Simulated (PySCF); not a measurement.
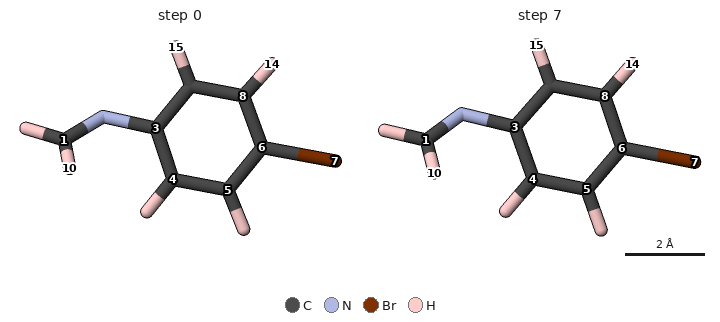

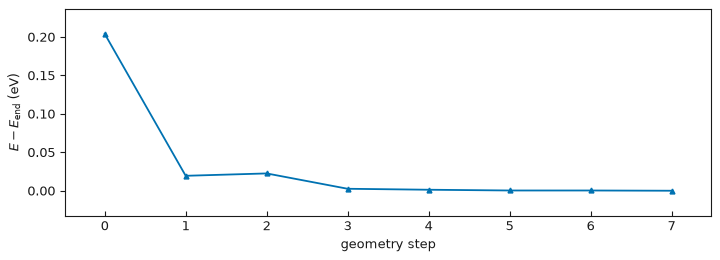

First and last geometry of a relaxation of C₇H₆BrN, with the history of the run. A stick model, seen face on.

The start comes from GFN2-xTB. Its atoms were then displaced at random by about 0.01 Å.

These are results of PBE0-D3(BJ)/def2-SVP geometry optimisation, gas phase in PySCF 2.14.0, density-fitted response routines, not measurements. 

Read the history and describe the run.

Answer. It converged. The atom that moves furthest after the best rigid fit is an H atom (0.18 Å). Largest moves by element: H 0.18 Å, Br 0.09 Å, N 0.08 Å, C 0.07 Å. Among the contacts that change: C–H 1.057 → 1.099 Å, C–C 1.369 → 1.403 Å, C–H 1.081 → 1.107 Å, C–C 1.418 → 1.392 Å. Among the angles between lasting bonds that change: C–N–C 125.0° → 120.4°, C–C–C 122.2° → 118.9°, H–C–H 119.9° → 117.2°. The energy falls by 0.204 eV in 7 geometry steps.

The PBE0-D3(BJ)/def2-SVP geometry optimisation behind this (15 atoms in its input) took 89 s of wall time on one thread of Intel Xeon 6975P-C, with a peak memory of 0.76 GiB. The host was shared with other jobs, which can slow a run.
